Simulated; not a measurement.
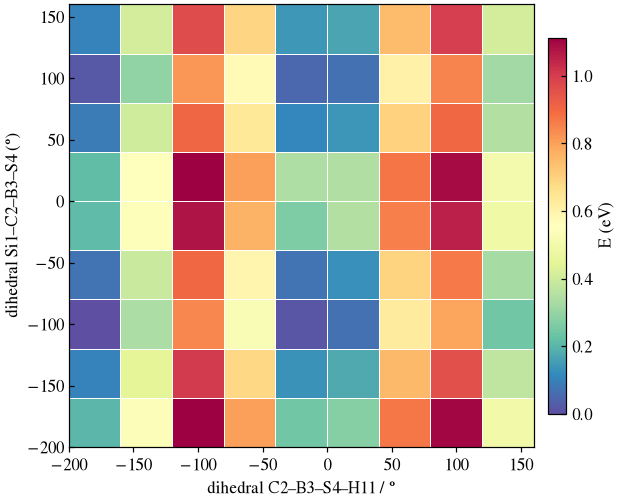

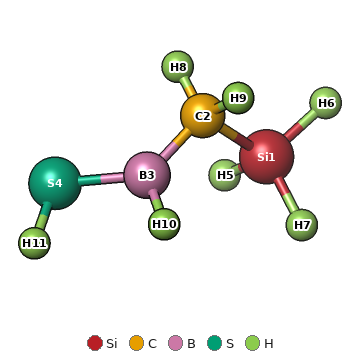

Energy landscape of CH7BSSi, SMILES [SiH3]CBS. 
- Coordinates scanned: (1) dihedral C2–B3–S4–H11; (2) dihedral Si1–C2–B3–S4.
- Nothing is relaxed (all other coordinates rigid).
- Grid: 9 × 9 points.
- Points are written as (first, second).
- Energies: eV, counted from the lowest grid point.
- Energies and slopes of some neighbouring points disagree (a jump in structure or state, or too coarse a mesh).
- These are results of an electronic-structure code, RKS PBE-D4/def2-SVP, not measurements.

In the figure: one coloured cell a grid point. The second picture is the structure at the lowest point.

Q: Describe this landscape.

A: The lowest grid point is at (−180°, −100°). Some other grid points that lie below all their computed neighbours, which need not make them true minima: (−20°, −100°) (0.014 eV higher); (−180°, 100°) (0.020 eV higher); (−20°, 100°) (0.05 eV higher). The highest grid point, (−100°, −180°), lies 1.11 eV above the lowest.

The values on the grid:

| dihedral Si1–C2–B3–S4 ↓, dihedral C2–B3–S4–H11 → | −180 | −140 | −100 | −60 | −20 | 20 | 60 | 100 | 140 |
| --- | --- | --- | --- | --- | --- | --- | --- | --- | --- |
| 140 | 0.10 | 0.41 | 0.97 | 0.69 | 0.14 | 0.17 | 0.75 | 1.00 | 0.41 |
| 100 | 0.02 | 0.30 | 0.82 | 0.57 | 0.05 | 0.07 | 0.61 | 0.85 | 0.32 |
| 60 | 0.09 | 0.40 | 0.91 | 0.64 | 0.11 | 0.14 | 0.70 | 0.90 | 0.35 |
| 20 | 0.21 | 0.55 | 1.11 | 0.80 | 0.34 | 0.34 | 0.87 | 1.09 | 0.51 |
| −20 | 0.21 | 0.54 | 1.08 | 0.77 | 0.26 | 0.35 | 0.86 | 1.05 | 0.48 |
| −60 | 0.07 | 0.39 | 0.90 | 0.59 | 0.07 | 0.13 | 0.69 | 0.87 | 0.33 |
| −100 | 0.00 | 0.34 | 0.85 | 0.52 | 0.01 | 0.07 | 0.63 | 0.79 | 0.24 |
| −140 | 0.10 | 0.45 | 1.01 | 0.68 | 0.13 | 0.17 | 0.75 | 0.96 | 0.37 |
| −180 | 0.20 | 0.54 | 1.11 | 0.80 | 0.24 | 0.27 | 0.87 | 1.10 | 0.50 |

Each point was launched as `dft run input.yaml --threads 1 --pin off --max-ram 2560MiB --backend cpu --events-out ev --progress --plain --runs-dir out`. The whole map (81 points run) took 21 min on 1 thread of Arm Neoverse N1, on a shared host.
